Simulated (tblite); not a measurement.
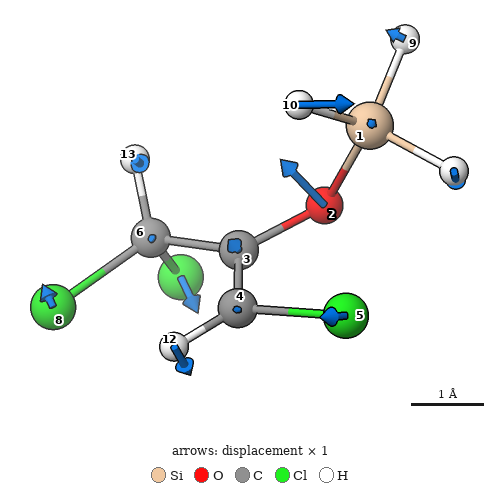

This is a relaxation of C3H5Cl3OSi. The starting structure is drawn; blue arrows show the displacements, at their true length. The two geometries are superimposed by the best rigid fit.

The picture is a ball-and-stick view, seen from a free direction.

The calculation used GFN2-xTB geometry optimisation, gas phase (tblite). 

> Describe the change and its energy.

Over 88 geometry steps the energy falls by 18.3 kcal/mol. The largest move after the best rigid fit is that of the O atom, 1.02 Å. Largest moves by element: O 1.02 Å, H 0.91 Å, Cl 0.63 Å, C 0.30 Å, Si 0.14 Å. Near-neighbour distances that change, for instance: Cl–Si 2.858 → 3.152 Å, O–Si 1.745 → 1.647 Å, C–O 1.369 → 1.330 Å, C–Cl 1.742 → 1.709 Å. Among the angles between lasting bonds that change: Si–O–C 118.4° → 135.9°, O–Si–H 108.7° → 96.4°, O–C–C 115.5° → 127.5°. Among other motions, groups turn about C–O by about 70°, O–Si by about 55°, C–C by about 45°. Cost: 1.5 s on 1 thread of Arm Neoverse N1, on a shared host.
